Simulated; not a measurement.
# Emission and its phonon sideband

A model of a colour centre with displaced harmonic modes; the modes are chosen for illustration and stand for no material. The left panel shows four vibrations and how strongly an electronic transition excites each, the right one the spectrum that follows at 0 K. The transition without any vibration lies at 7.756 eV (dashed).

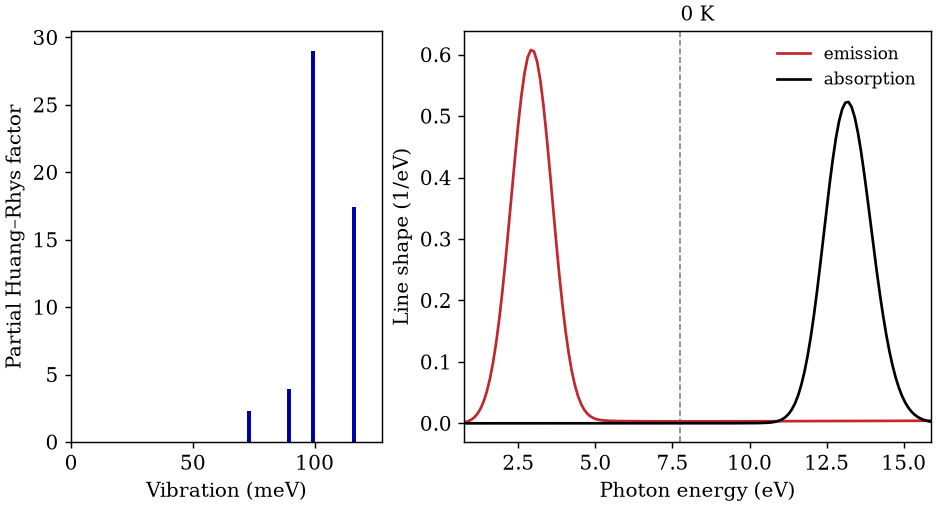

The Huang–Rhys factors add up to 52.64, the mean number of quanta that the transition leaves behind at low temperature. The mode at 99.4 meV carries the largest part of the relaxation energy, which is 5.42 eV in all. At absolute zero the zero-phonon line has a share exp(−52.64) = 1.4 × 10⁻²³ of the line shape, before the factor of the photon energy that emission and absorption add, so the spectrum is all sideband. Emission peaks at 2.906 eV and absorption at 13.208 eV, on either side of the zero-phonon line.

Values given without a source come from calculations.

Measured cost: 1.5 s on 1 thread of Arm Neoverse N1, shared host (sum-sidebands (post-processing)).
